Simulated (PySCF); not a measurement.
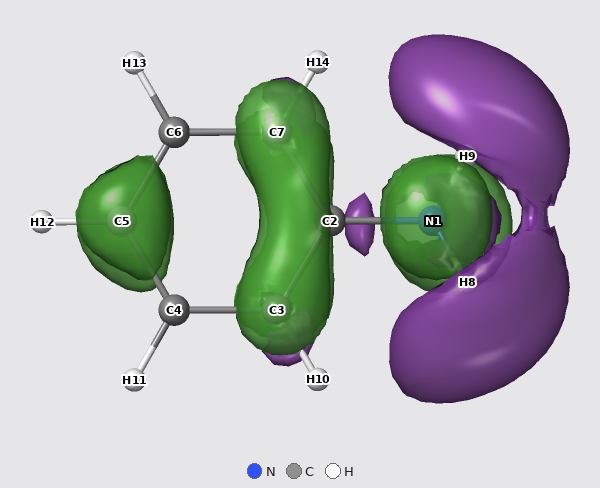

Figure 1: C6H7N, SMILES `Nc1ccccc1`. Unrelaxed difference density of S₂ less the ground state (TDA singlet states), ±0.015 e/Å³; purple: gain, green: loss.

Computed with PySCF, CAM-B3LYP/6-311G**, geometry: GFN2-xTB. No frequency check shows the geometry to be a minimum. Without diffuse functions Rydberg states are missing, so the states' numbers hold for this basis only.

How does the charge move on excitation?

Answer. 0.71 e is displaced in all, of which about 0.5 e passes between atoms: N1 (0.18 e) and C5 (0.09 e) lose electrons and H8 and H9 (0.19 e each) and H10 and H14 (0.05 e each) gain them. The state: 5.92 eV (209 nm), f = 0.053; the leading pair carries 95 %; hole on N1 (34 %), C2 and C5 (12 % each) and C3 and C7 (12 % each), electron on H8 and H9 (22 % each), N1 (16 %) and C2 (7 %); their centroids lie 1.3 Å apart.

Cost: the PySCF run behind this (14 atoms in its input) needed 6.5 min on one thread of Intel Xeon Platinum 8375C (Ice Lake). The host was shared with other jobs, which can slow a run.
